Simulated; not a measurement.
Atomic radium (Ra) in the configuration [Rn] 7s2. It is put inside a hard spherical wall of varying radius. Method: scalar-relativistic Kohn-Sham, PBEsol, spin-polarised, spherical densities, finite nucleus; computed with the in-house radial solver. Wanted, and plotted below: the outer orbital energies (spin up), on a scale that is linear within ±10 eV and logarithmic beyond.

The levels rise as the wall closes in: 7s↑ goes from −3.07 eV at 10 bohr to 690.0 eV at 1.5 bohr and passes zero between 7 and 6 bohr. On compression 6d↑ drops below 7s↑ between 6 and 5 bohr; the level of higher l rises less. The fastest to rise is 7p↑ (by 778.5 eV), the slowest 6s↑ (by 266.0 eV): the wall presses hardest on the most extended orbitals.

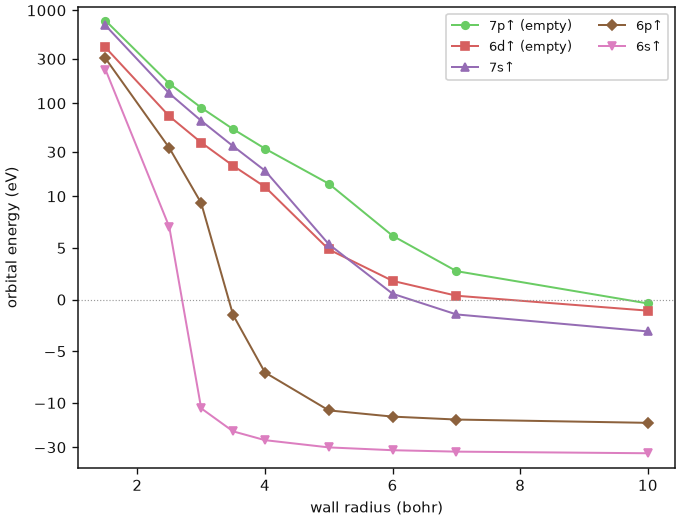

Cost: 9 timed runs behind this took 0.27 to 0.31 s of wall time each (median 0.28 s), on one thread of Arm Neoverse V2. The hosts were shared, so the times are rough.
